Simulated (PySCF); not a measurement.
Run report: CH6AlN, NMR shielding calculation

The run: NMR shielding calculation of CH6AlN, SMILES C[NH][AlH2]. Method and program: common gauge origin PBE0/pcSseg-1 NMR shielding, non-relativistic, gas phase (PySCF 2.14.0).

Some settings of this run were made unusual or wrong on purpose. The geometry comes from this level: GFN2-xTB.

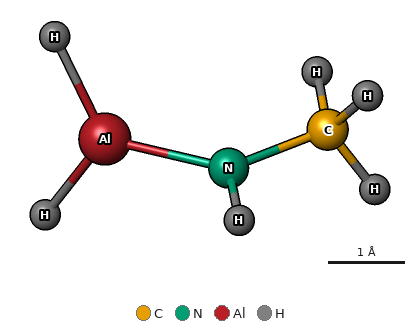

*The structure as given in the input (ball-and-stick view, seen on its broad side). Sticks mark near contacts.*

Bond lengths as drawn: Al–H 1.54 Å, Al–N 1.78 Å, C–H 1.09 Å, C–N 1.47 Å and H–N 1.02 Å.

**Input file**
```
{"job": {"kind": "nmr", "xc": "PBE0", "basis": "pcSseg-1", "pop": true, "scf": {"aux": "def2-universal-jfit", "max_cycle": 54}, "gauge": [0, 0, 0]}, "charge": 0, "multiplicity": 1}
C     -1.237162    -0.450951     0.025844
N     -0.114153     0.434989    -0.291141
Al     1.618041     0.338289     0.125826
H     -1.673203    -0.881453    -0.880688
H     -2.023787     0.079760     0.569680
H     -0.875435    -1.264154     0.654184
H     -0.469111     1.205604    -0.854120
H      2.671038    -0.014735    -0.943139
H      2.117333     0.558646     1.568375
```

The first line tells a small driver script what to run in PySCF; the rest is the geometry in Å.

Hardware: 1 CPU thread, shared host.

Launched with:
```bash
OMP_NUM_THREADS=1 python <driver script> task.json out
```

**Output**
```
final grid: 66328 points
cycle   1  E = -338.3205279638  dE = -2.173e-02  |g| = 4.394e-01  |ddm| = 2.532e+00
cycle   2  E = -338.2725993749  dE =  4.793e-02  |g| = 6.371e-01  |ddm| = 9.481e-01
cycle   3  E = -338.3636638162  dE = -9.106e-02  |g| = 5.699e-02  |ddm| = 6.326e-01
cycle   4  E = -338.3643348839  dE = -6.711e-04  |g| = 1.465e-02  |ddm| = 5.769e-02
cycle   5  E = -338.3643746457  dE = -3.976e-05  |g| = 5.586e-03  |ddm| = 1.304e-02
cycle   6  E = -338.3643819519  dE = -7.306e-06  |g| = 4.770e-04  |ddm| = 3.817e-03
cycle   7  E = -338.3643820070  dE = -5.504e-08  |g| = 7.100e-05  |ddm| = 4.912e-04
cycle   8  E = -338.3643820093  dE = -2.323e-09  |g| = 1.681e-05  |ddm| = 1.309e-04
cycle   9  E = -338.3643820095  dE = -1.645e-10  |g| = 3.553e-06  |ddm| = 3.644e-05
converged SCF energy = -338.3643820095

GIAO shielding tensors (ppm)
atom      isotropic    diamagn.    paramagn.     s11        s22        s33       span
  0 C      172.163     333.746    -161.584    145.274    178.497    192.717     47.443
  1 N      268.786     451.561    -182.775    208.419    259.096    338.844    130.425
  2 Al     331.147     827.096    -495.949    254.942    366.511    371.989    117.047
  3 H       33.001      13.556      19.445     25.375     29.091     44.537     19.162
  4 H       32.632      11.315      21.317     24.753     28.794     44.348     19.595
  5 H       44.016      62.543     -18.527     27.733     48.138     56.175     28.443
  6 H       44.944      33.624      11.320     22.596     44.280     67.957     45.361
  7 H       -0.208     -16.705      16.497    -33.196    -15.886     48.458     81.654
  8 H        7.423      -1.936       9.359    -26.482     -4.304     53.054     79.536
```

**What the run reported**

```json
{"quantity": "outcome", "value": "converged"}
{"quantity": "total energy", "value": "−338.364382 hartree"}
{"quantity": "HOMO", "value": "−6.24 eV"}
{"quantity": "LUMO", "value": "−1.22 eV"}
{"quantity": "dipole moment", "value": "1.24 D"}
{"quantity": "isotropic shielding, C", "value": "172.2 ppm"}
{"quantity": "isotropic shielding, N", "value": "268.8 ppm"}
{"quantity": "isotropic shielding, Al", "value": "331.1 ppm"}
{"quantity": "isotropic shielding, H", "value": "−0.2 to 44.9 ppm"}
{"quantity": "wall time", "value": "2.6 s"}
{"quantity": "peak memory", "value": "0.36 GiB"}
```

**Diagnosis**

Some settings of this run were drawn to be unusual or wrong; see gauge = [0, 0, 0]. It converged; results that depend on the unusual settings are not reference values.

Hardware used: one thread of Arm Neoverse V2. The machine was shared with other jobs.
